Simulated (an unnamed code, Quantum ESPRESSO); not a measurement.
# 1T-HfSSe, 1 layer: the dipole at a withheld member of a series

Method. Quantum ESPRESSO 7.5, PBE, PseudoDojo fully relativistic norm-conserving. Cell and atoms are relaxed without a field with a D3(BJ) correction and then held. Sawtooth field with dipole correction, 17 Å of vacuum in the starting cell, Fermi-Dirac smearing of 0.002 Ry; bands along a path at each field. Spin-orbit coupling with fully relativistic files. The series steps the field along the normal.

```tsv
field along the normal	dipole (e Å)
0 V/Å	0.0022
0.1 V/Å	0.0342
0.2 V/Å	0.0664
0.4 V/Å	0.1307
```

One more run was made and is withheld. What is the dipole at 0.3 V/Å?

**Fit.** The rows at 0.2 V/Å and 0.4 V/Å give a slope of (0.1307 − (0.0664))/(0.4 − (0.2)) = 0.3215, so a straight line gives 0.0985 e Å. A parabola through these and the row at 0.1 V/Å gives 0.0986 e Å.

**Check.** 0.0985 e Å. The line misses by 0.0000 and the parabola by +0.0001 e Å. Both misses are under 5 % of the step from the nearer row.

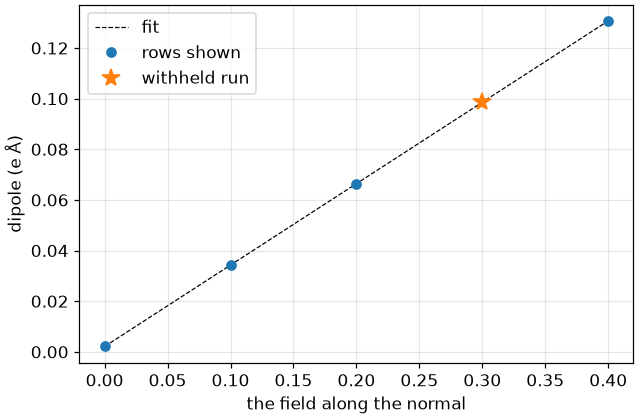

The rows shown, the fit and the withheld run.

Caveats: Ions are held; semilocal gaps are too small; in strong fields empty levels can belong to the vacuum; one stacking. Members without a usable value, or on the other side of zero field or charge, are not listed.

Wall times in the study that this comes from, which may hold more runs than are used here (HfSeS, 3 atoms), all on 4 MPI ranks of Arm Neoverse V1, shared host:

| program | run | level | k-mesh | cutoff | runs | wall time |
| --- | --- | --- | --- | --- | --- | --- |
| Quantum ESPRESSO's pw.x | SCF | PBE, spin-orbit | 6×6×1 | 78 Ry | 7 | 3 to 3.8 min each |
| Quantum ESPRESSO's pp.x | post-processing | PBE | – | – | 7 | 1 to 1.1 s each |
| Quantum ESPRESSO's pw.x | bands at fixed density | PBE, spin-orbit | – | 78 Ry | 7 | 2.8 to 2.9 min each |

Each time is that of one step. Some steps read the files of earlier runs, which need not all be listed here.

[Logs are printed without paths, hosts, clocks, repeated set-up lines and the standing remarks that a program may print on its own settings, such as how far it seeks lower states.]
